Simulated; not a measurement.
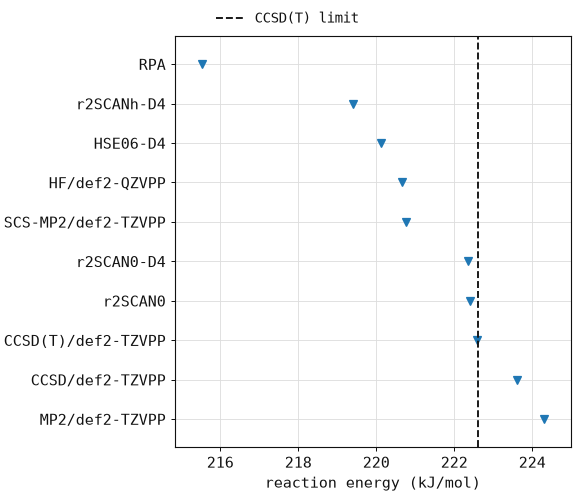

Electronic reaction energy of C₂H₄BClO (ClB1CCO1) → C₂H₄BClO (ClBC1CO1) (SMILES in brackets) at several levels (functionals in def2-TZVPP unless a basis is named), isolated molecules at PBE0-D4 triple-zeta geometries, minima by their frequencies, no zero-point or thermal terms. The line is frozen-core CCSD(T) at the basis limit (MP2 extrapolated from triple and quadruple zeta, plus CCSD(T) less MP2 in a smaller set). RPA holds a correlation term that converges slowly with the basis, so part of the distance to the limit is basis error. No dispersion term is added to r2SCAN0. The distance of SCS-MP2/def2-TZVPP, CCSD(T)/def2-TZVPP, CCSD/def2-TZVPP and MP2/def2-TZVPP to the limit includes basis error.

What range do the values span, the line included?

From 215.5 kJ/mol (RPA) to 224.3 kJ/mol (MP2/def2-TZVPP).

Give the values.

```csv
level,kJ/mol,less CCSD(T) limit
RPA,215.5,−7.1
r2SCANh-D4,219.4,−3.2
HSE06-D4,220.1,−2.5
HF/def2-QZVPP,220.7,−2.0
SCS-MP2/def2-TZVPP,220.8,−1.9
r2SCAN0-D4,222.4,−0.3
r2SCAN0,222.4,−0.2
CCSD(T)/def2-TZVPP,222.6,0.0
CCSD/def2-TZVPP,223.6,1.0
MP2/def2-TZVPP,224.3,1.7
CCSD(T) limit,222.6,0.0
```

Known limits of this run: one conformer of each flexible molecule.
